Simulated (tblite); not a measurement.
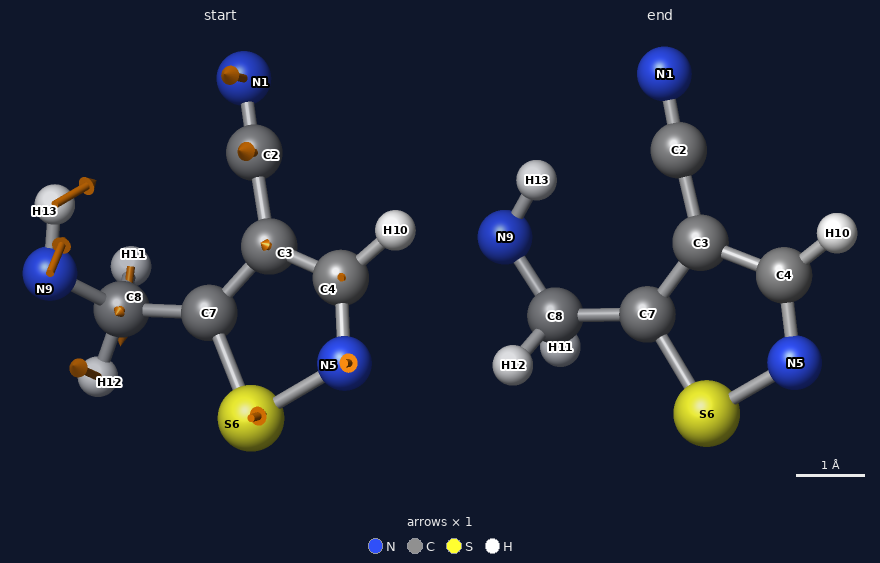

The structure of C5H4N3S (multiplicity 2) before (left) and after (right) a relaxation, at one scale. The orange arrows give the displacements, at their true length.

Style: ball-and-stick. Shown at a tilt.

All numbers below come from GFN2-xTB geometry optimisation, gas phase in tblite. 

**What changed between the two?**

The atom that moves furthest after the best rigid fit is H11 (1.20 Å). Largest moves by element: H 1.20 Å, N 1.05 Å, C 0.51 Å, S 0.45 Å. Among the contacts that change: N5–S6 1.724 → 1.629 Å, C3–C4 1.340 → 1.421 Å, C8–N9 1.453 → 1.384 Å, S6–C7 1.796 → 1.730 Å. Bond angles that change, for instance: C7–C8–N9 111.3° → 121.4°, C2–C3–C7 121.2° → 127.1°, C7–C8–H12 113.6° → 108.9°. Among other motions, torsion angles change about C8–N9 by about 70°, C7–C8 by about 70°. Over 140 geometry steps the energy falls by 0.603 eV. Cost: 0.94 s on 1 thread of Arm Neoverse V1 (shared host).
